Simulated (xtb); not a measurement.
**CH5BFGaO: frequency calculation (part 2 of 2)**

CH5BFGaO; GFN2-xTB (xtb 6.7.1 later snapshot). The geometry was optimised with GFN2-xTB.

Geometry of the input (Å):
```
C  -0.8969  -1.4478  0.5166
O  -0.2316  -0.2231  0.2312
B  0.5336  0.0620  -0.8182
F  0.7630  -0.8431  -1.7704
Ga 0.9552  2.0122  -0.2482
H  -0.5262  -1.8247  1.4703
H  -1.9652  -1.2456  0.5982
H  -0.7122  -2.1780  -0.2726
H  0.2774  2.4390  1.1289
H  1.8030  3.2490  -0.8359
```

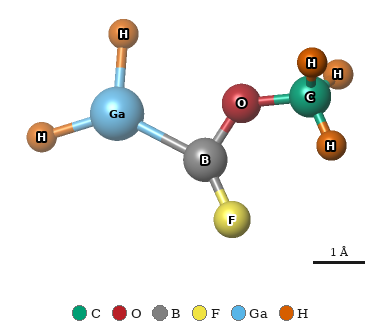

The structure as given in the input (ball-and-stick view, seen at a tilt). Sticks mark near contacts.

Log, continued
```
 ---------------------------------------------------------------------------
     #   Z sym  total        # sym  WBO       # sym  WBO       # sym  WBO
 ---------------------------------------------------------------------------
     1   6      3.922 --     8      0.981     7      0.976     6      0.976
                             2      0.944
     2   8      2.474 --     3      1.259     1      0.944     5      0.195
     3   5      3.268 --     2      1.259     4      1.028     5      0.717
                            10      0.114     9      0.108
     4   9      1.160 --     3      1.028
     5  31      2.595 --     9      0.804    10      0.792     3      0.717
                             2      0.195
     6   1      0.995 --     1      0.976
     7   1      0.995 --     1      0.976
     8   1      0.996 --     1      0.981
     9   1      0.985 --     5      0.804     3      0.108
    10   1      0.977 --     5      0.792     3      0.114
 ---------------------------------------------------------------------------
Molecule has no symmetry elements
It seems to be the C1 point group

Topologies differ in total number of bonds
Writing topology from bond orders to xtbtopo.mol

molecular dipole:
                 x           y           z       tot (Debye)
 q only:       -0.526      -0.891       0.278
   full:       -0.666      -1.470       0.132       4.117
molecular quadrupole (traceless):
                xx          xy          yy          xz          yz          zz
 q only:        2.893       0.176      -2.241       0.954      -3.894      -0.652
  q+dip:        4.181      -1.756      -5.276       1.126      -4.126       1.095
   full:        6.146      -3.413      -6.552       3.845      -5.001       0.406

           -------------------------------------------------
          |               Frequency Printout                |
           -------------------------------------------------
 projected vibrational frequencies (cm⁻¹)
eigval :       -0.00    -0.00    -0.00     0.00     0.00     0.00
eigval :       81.10   106.15   126.66   154.12   210.24   284.44
eigval :      346.64   399.88   451.22   610.34   736.98   927.19
eigval :     1117.18  1134.61  1141.35  1292.14  1397.81  1451.25
eigval :     1460.14  1481.81  1555.31  2991.63  2995.44  3000.53
 reduced masses (amu)
    1:      7.32    2:      7.61    3:      6.98    4:     12.74    5:     11.93    6:      6.56
    7:      1.05    8:      4.79    9:      1.18   10:      2.68   11:      6.03   12:      7.59
   13:      2.14   14:      1.12   15:      1.77   16:      7.00   17:      1.03   18:      6.46
   19:      1.29   20:      1.47   21:      9.00   22:      5.55   23:      1.23   24:      1.06
   25:      1.06   26:      1.04   27:      1.03   28:      1.05   29:      1.10   30:      1.07
 IR intensities (km·mol⁻¹)
    1:      1.12    2:      1.20    3:      0.56    4:      0.02    5:      0.15    6:      1.28
    7:      0.20    8:      1.37    9:      0.07   10:      3.88   11:     22.53   12:     19.52
   13:    141.03   14:    138.11   15:     63.90   16:     17.70   17:    454.81   18:      8.39
   19:      4.21   20:     19.87   21:    269.83   22:    225.13   23:     30.17   24:      7.62
   25:     11.97   26:    489.14   27:    872.91   28:     13.99   29:     10.51   30:     10.74
 Raman intensities (Ä⁴*amu⁻¹)
    1:      0.00    2:      0.00    3:      0.00    4:      0.00    5:      0.00    6:      0.00
    7:      0.00    8:      0.00    9:      0.00   10:      0.00   11:      0.00   12:      0.00
   13:      0.00   14:      0.00   15:      0.00   16:      0.00   17:      0.00   18:      0.00
   19:      0.00   20:      0.00   21:      0.00   22:      0.00   23:      0.00   24:      0.00
   25:      0.00   26:      0.00   27:      0.00   28:      0.00   29:      0.00   30:      0.00
 output can be read by thermo (or use thermo option).
 writing <g98.out> molden fake output.
 recommended (thermochemical) frequency scaling factor: 1.0
           -------------------------------------------------
          |             Thermodynamic Functions             |
           -------------------------------------------------

c1  symmetry found (for desy threshold:  0.10E-03) used in thermo

          ...................................................
          :                      SETUP                      :
          :.................................................:
          :  # frequencies                          24      :
          :  # imaginary freq.                       0      :
          :  linear?                             false      :
          :  only rotor calc.                    false      :
          :  symmetry                               c1      :
          :  rotational number                       1      :
          :  scaling factor                  1.0000000      :
          :  rotor cutoff                   50.0000000 cm⁻¹ :
          :  imag. cutoff                  -20.0000000 cm⁻¹ :
          :.................................................:

    mode    ω/cm⁻¹     T·S(HO)/kcal·mol⁻¹    T·S(FR)/kcal·mol⁻¹   T·S(vib)
   ------------------------------------------------------------------------
       1     81.10    -1.15204 ( 87.38%)    -0.91302 ( 12.62%)    -1.12188
       2    106.15    -0.99529 ( 95.31%)    -0.83336 (  4.69%)    -0.98769
       3    126.66    -0.89329 ( 97.63%)    -0.78104 (  2.37%)    -0.89063
       4    154.12    -0.78138 ( 98.90%)    -0.72295 (  1.10%)    -0.78074
       5    210.24    -0.60869 ( 99.68%)    -0.63098 (  0.32%)    -0.60876
       6    284.44    -0.44926 ( 99.90%)    -0.54146 (  0.10%)    -0.44934
   ------------------------------------------------------------------------

   temp. (K)  partition function   enthalpy   heat capacity  entropy
                                   cal/mol     cal/K/mol   cal/K/mol   J/K/mol
 298.15  VIB   123.                 3228.854     19.040     20.252
         ROT  0.240E+06              888.727      2.981     27.596
         INT  0.294E+08             4117.582     22.021     47.848
         TR   0.467E+26             1481.212      4.968     40.559
         TOT                        5598.7943    26.9887    88.4068   369.8939

       T/K    H(0)-H(T)+PV         H(T)/Eh          T*S/Eh         G(T)/Eh
   ------------------------------------------------------------------------
    298.15    0.892225E-02    0.669111E-01    0.420049E-01    0.249062E-01
   ------------------------------------------------------------------------

         :::::::::::::::::::::::::::::::::::::::::::::::::::::
         ::                  THERMODYNAMIC                  ::
         :::::::::::::::::::::::::::::::::::::::::::::::::::::
         :: total free energy         -15.935222630856 Eh   ::
         ::.................................................::
         :: total energy              -15.960128827189 Eh   ::
         :: zero point energy           0.057988850513 Eh   ::
         :: G(RRHO) w/o ZPVE           -0.033082654180 Eh   ::
         :: G(RRHO) contrib.            0.024906196333 Eh   ::
         :::::::::::::::::::::::::::::::::::::::::::::::::::::

           -------------------------------------------------
          | TOTAL ENERGY              -15.960128827189 Eh   |
          | TOTAL ENTHALPY            -15.893217730061 Eh   |
          | TOTAL FREE ENERGY         -15.935222630856 Eh   |
          | GRADIENT NORM               0.000041545654 Eh/α |
          | HOMO-LUMO GAP               3.857492870161 eV   |
           -------------------------------------------------

------------------------------------------------------------------------
------------------------------------------------------------------------
 total:
 *  cpu-time:     0 d,  0 h,  0 min,  0.327 sec
 * ratio c/w:     1.000 speedup
 SCF:
 *  cpu-time:     0 d,  0 h,  0 min,  0.007 sec
 * ratio c/w:     1.000 speedup
 analytical hessian:
 *  cpu-time:     0 d,  0 h,  0 min,  0.309 sec
 * ratio c/w:     1.000 speedup
```

File vibspectrum
```
$vibrational spectrum
#  mode     symmetry     wave number   IR intensity    selection rules
#                         cm**(-1)      (km*mol⁻¹)        IR
     1                      -0.00         0.00000          -
     2                      -0.00         0.00000          -
     3                      -0.00         0.00000          -
     4                       0.00         0.00000          -
     5                       0.00         0.00000          -
     6                       0.00         0.00000          -
     7        a             81.10         0.19879         YES
     8        a            106.15         1.36753         YES
     9        a            126.66         0.06719         YES
    10        a            154.12         3.88035         YES
    11        a            210.24        22.52980         YES
    12        a            284.44        19.51978         YES
    13        a            346.64       141.02693         YES
    14        a            399.88       138.11176         YES
    15        a            451.22        63.90196         YES
    16        a            610.34        17.70466         YES
    17        a            736.98       454.80699         YES
    18        a            927.19         8.39090         YES
    19        a           1117.18         4.21179         YES
    20        a           1134.61        19.86568         YES
    21        a           1141.35       269.83265         YES
    22        a           1292.14       225.12924         YES
    23        a           1397.81        30.17453         YES
    24        a           1451.25         7.62368         YES
    25        a           1460.14        11.97308         YES
    26        a           1481.81       489.14068         YES
    27        a           1555.31       872.90558         YES
    28        a           2991.63        13.98616         YES
    29        a           2995.44        10.50935         YES
    30        a           3000.53        10.73712         YES
$end
```

Standard error
```
normal termination of xtb
```

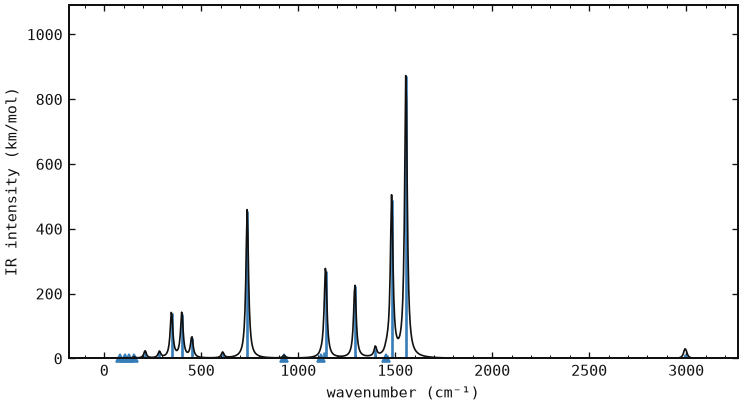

Harmonic infrared spectrum, unscaled: sticks (degenerate modes added up, dark ones marked on the axis) with a Lorentzian envelope of 16 cm⁻¹ full width, scaled to the tallest stick. 24 modes from 81 to 3001 cm⁻¹, none imaginary. The strongest line is at 1555 cm⁻¹ (873 km/mol).

Summary

```tsv
quantity	value
outcome	converged
electrons treated	28
total energy	−15.960129 hartree
dispersion energy	−0.004820 hartree
basis functions	31
HOMO	−10.55 eV
LUMO	−6.69 eV
zero-point energy	0.057989 hartree
dipole moment	4.12 D
wavenumbers, lowest and highest	81 and 3001 cm⁻¹
peak memory	0.073 GiB
```

Notes

Settings chosen away from the usual ones: method = gfn2-xtb; task = frequencies; x = {"symmetry_threshold": 0.0001}; geo = {"prev": "A"}.
